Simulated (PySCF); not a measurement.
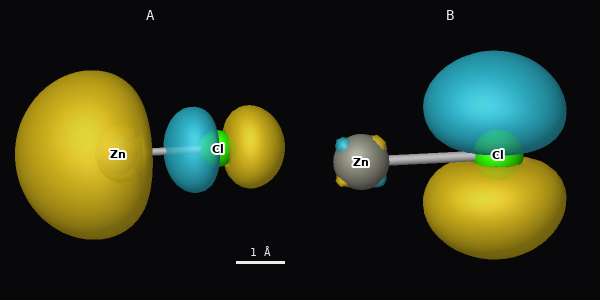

The picture shows: ZnCl (doublet). Two frontier α-spin orbitals, each drawn at the value that holds 80 % of its norm (yellow and cyan are the two phases), in no order; of a degenerate pair one member is drawn.

Computed with PySCF, PBE0/def2-TZVPPD, non-relativistic Hamiltonian with scalar-relativistic core potentials where named, at a bond length of 2.166 Å.

Label each orbital by symmetry, say whether it is occupied, and order them by energy.

Orbital B: π, occupied in this spin, −8.69 eV; mainly on Cl (95 %).
Orbital A: σ, occupied in this spin, −6.65 eV; mainly on Zn (80 %).
